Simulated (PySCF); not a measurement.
# C3H7AlO: core binding energies at several levels of theory, part 2 of 4

PySCF 2.14.0. Atoms count from 0. Earlier steps stand in the parts before.

## 5. Core holes by ΔSCF: PBE0, X2C

Job settings and geometry (Å):

```
{"job": {"kind": "xps", "xc": "PBE0"}, "charge": 0, "multiplicity": 1}
C     -1.383318    -1.403988    -0.538121
C     -0.503379    -0.405814    -0.382812
C     -0.877254     0.984071     0.030341
O      0.809586    -0.613376    -0.599524
Al     2.348206     0.131177    -0.633643
H     -1.045120    -2.395929    -0.842317
H     -2.446641    -1.239180    -0.362903
H     -0.572534     1.713999    -0.738776
H     -1.958339     1.081041     0.191570
H     -0.358178     1.266971     0.961776
H      3.545346    -0.832103    -0.991200
H      2.481251     1.678837    -0.319385
```

Method: delta-SCF UKS PBE0, pcX-2 on the ionised atom, pcseg-1 elsewhere, spin-free X2C.

Output:

```text
ground state, core basis on atom 0 (C), 140 functions
  cycle   1  E = -436.21947669  |g| = 6.75e-01
  cycle   2  E = -436.04406781  |g| = 1.14e+00
  cycle   3  E = -436.31278334  |g| = 1.29e-01
  cycle   4  E = -436.31549393  |g| = 6.13e-02
  cycle   5  E = -436.31634996  |g| = 1.90e-02
  cycle   6  E = -436.31644427  |g| = 3.54e-03
  cycle   7  E = -436.31644891  |g| = 3.70e-04
  E(ground) = -436.31609329 Eh
hole in C 1s of atom 0
  cycle   1  E = -425.12230313  |g| = 1.51e+00
  cycle   2  E = -424.71131323  |g| = 1.65e+00
  cycle   3  E = -425.64742986  |g| = 3.50e-01
  cycle   4  E = -425.67153247  |g| = 2.60e-01
  cycle   5  E = -425.69724374  |g| = 3.69e-02
  cycle   6  E = -425.69774867  |g| = 1.32e-02
  cycle   7  E = -425.69784914  |g| = 3.07e-03
  cycle   8  E = -425.69786256  |g| = 1.70e-03
  cycle   9  E = -425.69786602  |g| = 7.96e-04
  cycle  10  E = -425.69786807  |g| = 2.58e-04
  E(ion) = -425.69749408 Eh   <S^2> = 0.7698   hole on atom = 1.000   binding energy = 288.947 eV
ground state, core basis on atom 1 (C), 140 functions
  cycle   1  E = -436.31962799  |g| = 6.18e-02
  cycle   2  E = -436.31944234  |g| = 3.64e-02
  cycle   3  E = -436.31953305  |g| = 3.04e-02
  cycle   4  E = -436.31975837  |g| = 4.36e-03
  cycle   5  E = -436.31976272  |g| = 4.74e-04
  E(ground) = -436.31943362 Eh
hole in C 1s of atom 1
  cycle   1  E = -425.04114507  |g| = 1.52e+00
  cycle   2  E = -424.23325921  |g| = 1.95e+00
  cycle   3  E = -425.52905520  |g| = 4.08e-01
  cycle   4  E = -425.57415494  |g| = 2.44e-01
  cycle   5  E = -425.60321139  |g| = 6.66e-02
  cycle   6  E = -425.60488742  |g| = 2.15e-02
  cycle   7  E = -425.60516824  |g| = 6.09e-03
  cycle   8  E = -425.60530462  |g| = 4.30e-03
  cycle   9  E = -425.60540736  |g| = 2.83e-03
  cycle  10  E = -425.60544983  |g| = 9.74e-04
  cycle  11  E = -425.60545147  |g| = 2.16e-04
  E(ion) = -425.60510699 Eh   <S^2> = 0.8121   hole on atom = 1.000   binding energy = 291.552 eV
ground state, core basis on atom 2 (C), 140 functions
  cycle   1  E = -436.31492063  |g| = 5.91e-02
  cycle   2  E = -436.31490100  |g| = 1.89e-02
  cycle   3  E = -436.31490416  |g| = 1.84e-02
  cycle   4  E = -436.31498220  |g| = 3.91e-03
  cycle   5  E = -436.31498538  |g| = 1.62e-04
  E(ground) = -436.31447083 Eh
hole in C 1s of atom 2
  cycle   1  E = -425.09320231  |g| = 1.51e+00
  cycle   2  E = -424.73999864  |g| = 1.58e+00
  cycle   3  E = -425.59893373  |g| = 3.13e-01
  cycle   4  E = -425.62355279  |g| = 1.96e-01
  cycle   5  E = -425.64172183  |g| = 2.52e-02
  cycle   6  E = -425.64192443  |g| = 1.63e-02
  cycle   7  E = -425.64203833  |g| = 3.06e-03
  cycle   8  E = -425.64204419  |g| = 1.64e-03
  cycle   9  E = -425.64204781  |g| = 4.94e-04
  E(ion) = -425.64157754 Eh   <S^2> = 0.7625   hole on atom = 1.000   binding energy = 290.424 eV
ground state, core basis on atom 3 (O), 140 functions
  cycle   1  E = -436.34580931  |g| = 9.20e-02
  cycle   2  E = -436.34556269  |g| = 4.89e-02
  cycle   3  E = -436.34554243  |g| = 5.05e-02
  cycle   4  E = -436.34598911  |g| = 4.02e-03
  cycle   5  E = -436.34599444  |g| = 1.02e-03
  cycle   6  E = -436.34599389  |g| = 1.78e-04
  E(ground) = -436.34589474 Eh
hole in O 1s of atom 3
  cycle   1  E = -415.77094310  |g| = 2.24e+00
  cycle   2  E = -415.43626642  |g| = 2.12e+00
  cycle   3  E = -416.53845510  |g| = 4.04e-01
  cycle   4  E = -416.55522392  |g| = 3.17e-01
  cycle   5  E = -416.60669226  |g| = 3.50e-02
  cycle   6  E = -416.60713640  |g| = 1.13e-02
  cycle   7  E = -416.60720340  |g| = 1.58e-03
  cycle   8  E = -416.60720466  |g| = 5.65e-04
  cycle   9  E = -416.60720473  |g| = 2.94e-04
  E(ion) = -416.60719250 Eh   <S^2> = 0.7581   hole on atom = 1.000   binding energy = 537.117 eV
ground state, core basis on atom 4 (Al), 151 functions
  cycle   1  E = -436.36066481  |g| = 1.86e-01
  cycle   2  E = -436.35965127  |g| = 9.75e-02
  cycle   3  E = -436.35962648  |g| = 9.50e-02
  cycle   4  E = -436.36134388  |g| = 9.27e-03
  cycle   5  E = -436.36136101  |g| = 2.84e-03
  cycle   6  E = -436.36136313  |g| = 2.47e-04
  E(ground) = -436.36132096 Eh
hole in Al 1s of atom 4
  cycle   1  E = -377.81680776  |g| = 4.01e+00
  cycle   2  E = -377.44861477  |g| = 2.06e+00
  cycle   3  E = -378.01416471  |g| = 1.15e+00
  cycle   4  E = -378.79262149  |g| = 2.73e-01
  cycle   5  E = -378.79586460  |g| = 2.90e-01
  cycle   6  E = -378.83031775  |g| = 4.38e-02
  cycle   7  E = -378.83127652  |g| = 1.09e-02
  cycle   8  E = -378.83132968  |g| = 5.02e-03
  cycle   9  E = -378.83135049  |g| = 1.82e-03
  cycle  10  E = -378.83135826  |g| = 1.12e-03
  cycle  11  E = -378.83136924  |g| = 9.94e-04
  cycle  12  E = -378.83138506  |g| = 6.29e-04
  cycle  13  E = -378.83139549  |g| = 3.34e-04
  E(ion) = -378.83130615 Eh   <S^2> = 0.7668   hole on atom = 1.000   binding energy = 1565.471 eV
hole in Al 2p of atom 4
  cycle   1  E = -433.11535815  |g| = 1.07e+00
  cycle   2  E = -432.50919853  |g| = 1.17e+00
  cycle   3  E = -433.17076515  |g| = 5.74e-01
  cycle   4  E = -433.37497247  |g| = 1.15e-01
  cycle   5  E = -433.38520552  |g| = 7.80e-02
  cycle   6  E = -433.38756318  |g| = 3.54e-02
  cycle   7  E = -433.38833136  |g| = 1.13e-02
  cycle   8  E = -433.38845735  |g| = 5.95e-03
  cycle   9  E = -433.38855380  |g| = 4.39e-03
  cycle  10  E = -433.38868558  |g| = 2.83e-03
  cycle  11  E = -433.38876606  |g| = 1.82e-03
  cycle  12  E = -433.38877583  |g| = 7.93e-04
  cycle  13  E = -433.38877688  |g| = 3.20e-04
  E(ion) = -433.38868779 Eh   <S^2> = 0.8391   hole on atom = 1.003   binding energy = 80.889 eV
  2p3/2 = 80.599 eV   2p1/2 = 81.054 eV
```

It took 41 s on 1 thread of Arm Neoverse V1, shared host; peak memory 0.55 GiB.

The holes in one table. −ε is the ground-state orbital energy:

```tsv
hole	stands for	environment	ΔSCF (eV; 2p as the shell's mean)	−ε (eV)	⟨S²⟩
C1s on C0	C0	β carbon of an enol-ether or enamine type C=C	288.95	277.6	0.770
C1s on C1	C1	alkene carbon bearing oxygen	291.55	279.9	0.812
C1s on C2	C2	allylic methyl carbon	290.42	278.4	0.762
O1s on O3	O3	oxygen bonded to C, Al	537.12	523.1	0.758
Al1s on Al4	Al4	aluminium bonded to O, 2 H	1565.47	1531.1	0.767
Al2p on Al4	Al4	aluminium bonded to O, 2 H	80.75	73.9	0.839
```

With the spin-orbit splitting: Al4 2p3/2 80.60, 2p1/2 81.05 eV. The table gives each 2p level as the mean over the whole 2p shell (two parts 2p3/2, one part 2p1/2), which differs a little from the single hole in the log.

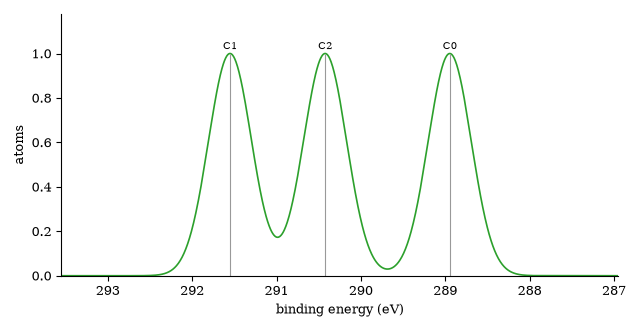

The C1s photoelectron lines, weighted by the number of atoms. Lines are broadened to a width of 0.60 eV (Gaussian).

## 6. X-ray photoelectron lines: PBE, X2C

The job, as its differences from that of step 5:

```diff
@@ -1,2 +1,2 @@
-{"job": {"kind": "xps", "xc": "PBE0"}, "charge": 0, "multiplicity": 1}
+{"job": {"kind": "xps", "xc": "PBE"}, "charge": 0, "multiplicity": 1}
 C     -1.383318    -1.403988    -0.538121
```

Level: delta-SCF UKS PBE, pcX-2 on the ionised atom, pcseg-1 elsewhere, spin-free X2C.

Output:

```text
ground state, core basis on atom 0 (C), 140 functions
  cycle   1  E = -436.13125929  |g| = 8.18e-01
  cycle   2  E = -435.10399217  |g| = 2.13e+00
  cycle   3  E = -436.25763514  |g| = 3.03e-01
  cycle   4  E = -436.27318256  |g| = 1.79e-01
  cycle   5  E = -436.27902259  |g| = 9.54e-02
  cycle   6  E = -436.28169964  |g| = 2.00e-02
  cycle   7  E = -436.28181414  |g| = 4.10e-03
  cycle   8  E = -436.28181787  |g| = 1.95e-03
  cycle   9  E = -436.28181845  |g| = 2.16e-04
  E(ground) = -436.28135302 Eh
hole in C 1s of atom 0
  cycle   1  E = -425.09806076  |g| = 1.53e+00
  cycle   2  E = -423.00405710  |g| = 2.25e+00
  cycle   3  E = -425.42991489  |g| = 6.28e-01
  cycle   4  E = -425.58202719  |g| = 4.50e-01
  cycle   5  E = -425.66261714  |g| = 1.64e-01
  cycle   6  E = -425.67215491  |g| = 9.15e-02
  cycle   7  E = -425.67542924  |g| = 1.27e-02
  cycle   8  E = -425.67551175  |g| = 3.11e-03
  cycle   9  E = -425.67551644  |g| = 1.28e-03
  cycle  10  E = -425.67551738  |g| = 2.94e-04
  E(ion) = -425.67501104 Eh   <S^2> = 0.7647   hole on atom = 1.000   binding energy = 288.613 eV
ground state, core basis on atom 1 (C), 140 functions
  cycle   1  E = -436.28424823  |g| = 7.67e-02
  cycle   2  E = -436.28345962  |g| = 6.23e-02
  cycle   3  E = -436.28338868  |g| = 6.28e-02
  cycle   4  E = -436.28437806  |g| = 1.61e-02
  cycle   5  E = -436.28443773  |g| = 1.97e-03
  cycle   6  E = -436.28443957  |g| = 4.43e-04
  E(ground) = -436.28399110 Eh
hole in C 1s of atom 1
  cycle   1  E = -425.02079703  |g| = 1.53e+00
  cycle   2  E = -421.55360858  |g| = 2.81e+00
  cycle   3  E = -425.16483232  |g| = 7.33e-01
  cycle   4  E = -425.40736424  |g| = 5.99e-01
  cycle   5  E = -425.55319598  |g| = 2.52e-01
  cycle   6  E = -425.56683576  |g| = 2.00e-01
  cycle   7  E = -425.58522952  |g| = 3.34e-02
  cycle   8  E = -425.58568857  |g| = 1.19e-02
  cycle   9  E = -425.58576610  |g| = 2.92e-03
  cycle  10  E = -425.58577430  |g| = 1.06e-03
  cycle  11  E = -425.58577800  |g| = 4.51e-04
  E(ion) = -425.58529629 Eh   <S^2> = 0.7785   hole on atom = 1.000   binding energy = 291.126 eV
ground state, core basis on atom 2 (C), 140 functions
  cycle   1  E = -436.28035859  |g| = 7.29e-02
  cycle   2  E = -436.28027290  |g| = 2.53e-02
  cycle   3  E = -436.28016746  |g| = 3.24e-02
  cycle   4  E = -436.28040226  |g| = 8.42e-03
  cycle   5  E = -436.28042127  |g| = 6.31e-04
  cycle   6  E = -436.28042012  |g| = 3.79e-04
  E(ground) = -436.27973097 Eh
hole in C 1s of atom 2
  cycle   1  E = -425.07051261  |g| = 1.52e+00
  cycle   2  E = -423.89337758  |g| = 2.13e+00
  cycle   3  E = -425.49384270  |g| = 5.14e-01
  cycle   4  E = -425.50539048  |g| = 4.71e-01
  cycle   5  E = -425.61743579  |g| = 9.38e-02
  cycle   6  E = -425.61927012  |g| = 7.65e-02
  cycle   7  E = -425.62179043  |g| = 4.91e-03
  cycle   8  E = -425.62179736  |g| = 2.79e-03
  cycle   9  E = -425.62180243  |g| = 5.97e-04
  cycle  10  E = -425.62180359  |g| = 2.30e-04
  E(ion) = -425.62116503 Eh   <S^2> = 0.7603   hole on atom = 1.000   binding energy = 290.034 eV
ground state, core basis on atom 3 (O), 140 functions
  cycle   1  E = -436.31006587  |g| = 1.15e-01
  cycle   2  E = -436.30883478  |g| = 8.95e-02
  cycle   3  E = -436.30832622  |g| = 1.03e-01
  cycle   4  E = -436.31028754  |g| = 1.35e-02
  cycle   5  E = -436.31033277  |g| = 2.72e-03
  cycle   6  E = -436.31033467  |g| = 4.49e-04
  E(ground) = -436.31016398 Eh
hole in O 1s of atom 3
  cycle   1  E = -415.74068070  |g| = 2.26e+00
  cycle   2  E = -414.67972329  |g| = 2.60e+00
  cycle   3  E = -416.33361718  |g| = 6.99e-01
  cycle   4  E = -416.32822835  |g| = 6.68e-01
  cycle   5  E = -416.57636827  |g| = 8.77e-02
  cycle   6  E = -416.57883059  |g| = 3.82e-02
  cycle   7  E = -416.57956396  |g| = 7.12e-03
  cycle   8  E = -416.57958610  |g| = 1.47e-03
  cycle   9  E = -416.57958745  |g| = 4.65e-04
  E(ion) = -416.57954104 Eh   <S^2> = 0.7566   hole on atom = 1.000   binding energy = 536.898 eV
ground state, core basis on atom 4 (Al), 151 functions
  cycle   1  E = -436.32599007  |g| = 2.35e-01
  cycle   2  E = -436.32286752  |g| = 1.47e-01
  cycle   3  E = -436.31922358  |g| = 1.95e-01
  cycle   4  E = -436.32669397  |g| = 2.62e-02
  cycle   5  E = -436.32682689  |g| = 1.19e-02
  cycle   6  E = -436.32686285  |g| = 9.83e-04
  cycle   7  E = -436.32686448  |g| = 6.01e-04
  cycle   8  E = -436.32686648  |g| = 7.66e-05
  E(ground) = -436.32682718 Eh
hole in Al 1s of atom 4
  cycle   1  E = -377.81037000  |g| = 4.04e+00
  cycle   2  E = -376.78692359  |g| = 2.50e+00
  cycle   3  E = -375.04544093  |g| = 1.96e+00
  cycle   4  E = -378.42018612  |g| = 7.55e-01
  cycle   5  E = -378.78628757  |g| = 3.07e-01
  cycle   6  E = -378.79606613  |g| = 3.31e-01
  cycle   7  E = -378.83770172  |g| = 3.54e-02
  cycle   8  E = -378.83801127  |g| = 2.96e-02
  cycle   9  E = -378.83832405  |g| = 1.34e-02
  cycle  10  E = -378.83848169  |g| = 2.32e-03
  cycle  11  E = -378.83848693  |g| = 1.11e-03
  cycle  12  E = -378.83848914  |g| = 7.42e-04
  cycle  13  E = -378.83849214  |g| = 2.76e-04
  E(ion) = -378.83839542 Eh   <S^2> = 0.7585   hole on atom = 1.000   binding energy = 1564.340 eV
hole in Al 2p of atom 4
  cycle   1  E = -433.08678912  |g| = 1.07e+00
  cycle   2  E = -432.04076615  |g| = 1.43e+00
  cycle   3  E = -433.01570547  |g| = 7.27e-01
  cycle   4  E = -433.34200453  |g| = 1.62e-01
  cycle   5  E = -433.33320183  |g| = 2.59e-01
  cycle   6  E = -433.35939432  |g| = 9.65e-02
  cycle   7  E = -433.36740874  |g| = 1.42e-02
  cycle   8  E = -433.36751824  |g| = 1.05e-02
  cycle   9  E = -433.36754940  |g| = 6.95e-03
  cycle  10  E = -433.36759914  |g| = 1.86e-03
  cycle  11  E = -433.36761252  |g| = 1.21e-03
  cycle  12  E = -433.36761699  |g| = 3.53e-04
  E(ion) = -433.36751736 Eh   <S^2> = 0.8050   hole on atom = 1.003   binding energy = 80.527 eV
  2p3/2 = 80.207 eV   2p1/2 = 80.682 eV
```

Wall time 22 s (1 thread of Arm Neoverse V1, shared host); peak memory 0.55 GiB.

Binding energies by hole, beside the orbital energy of the ground state; the difference holds orbital relaxation and, for a density functional, its self-interaction error:

```tsv
hole	stands for	environment	ΔSCF (eV; 2p as the shell's mean)	−ε (eV)	⟨S²⟩
C1s on C0	C0	β carbon of an enol-ether or enamine type C=C	288.61	268.4	0.765
C1s on C1	C1	alkene carbon bearing oxygen	291.13	270.6	0.779
C1s on C2	C2	allylic methyl carbon	290.03	269.1	0.760
O1s on O3	O3	oxygen bonded to C, Al	536.90	510.7	0.757
Al1s on Al4	Al4	aluminium bonded to O, 2 H	1564.34	1509.8	0.759
Al2p on Al4	Al4	aluminium bonded to O, 2 H	80.37	69.1	0.805
```

With the spin-orbit splitting: Al4 2p3/2 80.21, 2p1/2 80.68 eV. The table gives each 2p level as the mean over the whole 2p shell (two parts 2p3/2, one part 2p1/2), which differs a little from the single hole in the log.

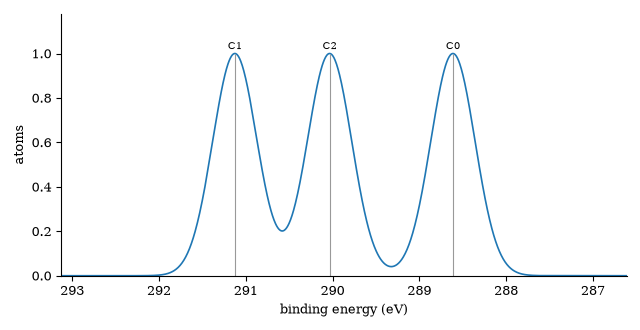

The C1s photoelectron lines, weighted by the number of atoms. Lines are broadened to a width of 0.60 eV (Gaussian).

(Part 2 of 4 ends here.)
